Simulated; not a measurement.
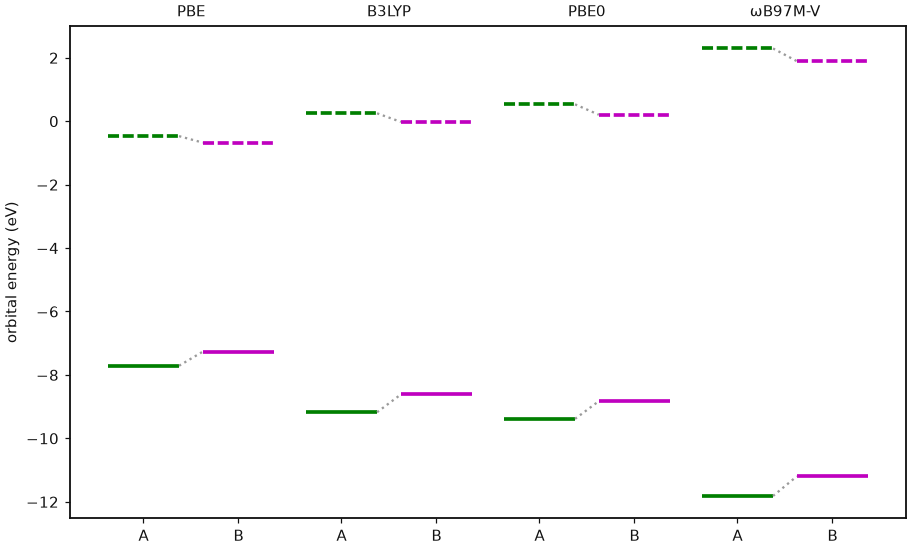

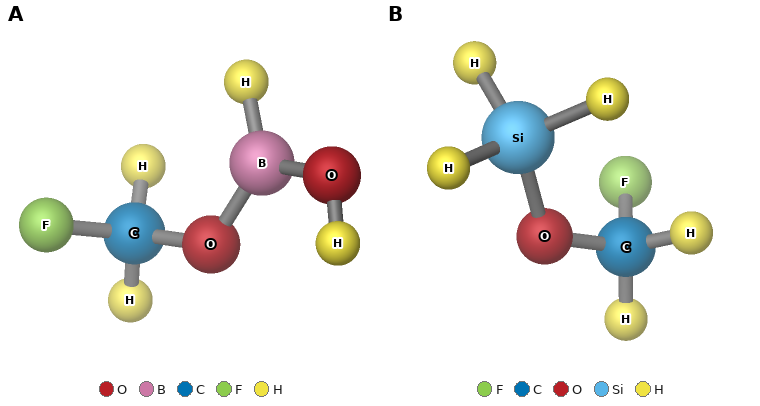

One change: A, CH₄BFO₂ (SMILES OBOCF), becomes B, CH₅FOSi (SMILES FCO[SiH3]). BH₂O (bound through B) on O is replaced by SiH₃. HOMO (solid) and LUMO (dashed) computed in def2-TZVPP at PBE0-D4/def2-TZVP geometries, both minima by their frequencies, gas phase. Empty levels above zero depend strongly on the basis.

What does the change do to HOMO and LUMO?

PBE: the HOMO rises by 0.45 eV, the LUMO falls by 0.21 eV, and the separation goes from 7.24 to 6.59 eV. B3LYP: the HOMO rises by 0.56 eV, the LUMO falls by 0.27 eV, and the separation goes from 9.42 to 8.60 eV. PBE0: the HOMO rises by 0.56 eV, the LUMO falls by 0.33 eV, and the separation goes from 9.92 to 9.03 eV. ωB97M-V: the HOMO rises by 0.62 eV, the LUMO falls by 0.40 eV, and the separation goes from 14.11 to 13.09 eV.

Do the functionals agree on the effect?

They agree on the direction for both levels; the HOMO shift lies between 0.45 and 0.62 eV and the LUMO shift between −0.40 and −0.21 eV, while the separations themselves differ by up to 6.9 eV between functionals.

Known limits of this run: one conformer of each flexible molecule.
